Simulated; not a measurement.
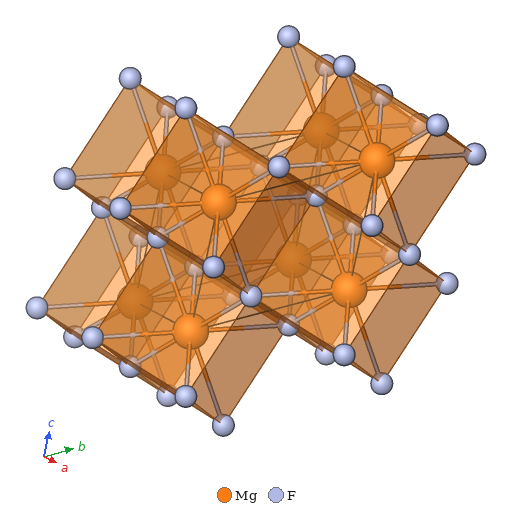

System: MgF₂, space group Fm-3m (No. 225) (cell built by us, not taken from a database). The picture shows the cell.

Structure:
```
CELL_PARAMETERS angstrom
0.00000 2.46134 2.46134
2.46134 0.00000 2.46134
2.46134 2.46134 0.00000
ATOMIC_POSITIONS crystal
Mg 0.00000 0.00000 0.00000
F 0.25000 0.25000 0.25000
F 0.75000 0.75000 0.75000
```

How it was computed, with an electronic-structure code: Born effective charges by linear response at the zone centre, in units of the proton charge, Cartesian axes of the given cell; DFT, PBE, plane waves, PAW. Level: PBE, no spin polarisation.

- periodic directions: 3
- potentials: PAW
- wave cutoff: 420 eV
- k mesh: 8×8×8

What does the calculation give for the mean Born effective charge of each atom? The cases: Mg; F 1; F 2.

The largest in size is that of Mg, 2.12 e, and the charges add up to 0.00 e. The charges are isotropic.

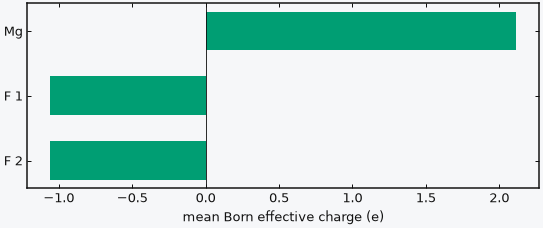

Run time: the run behind this (3 atoms in its input) needed 4.2 s of wall time on 2 threads of Arm Neoverse V1, with a peak memory of 0.33 GiB. The host was shared, so the time is rough. The program was a development build.
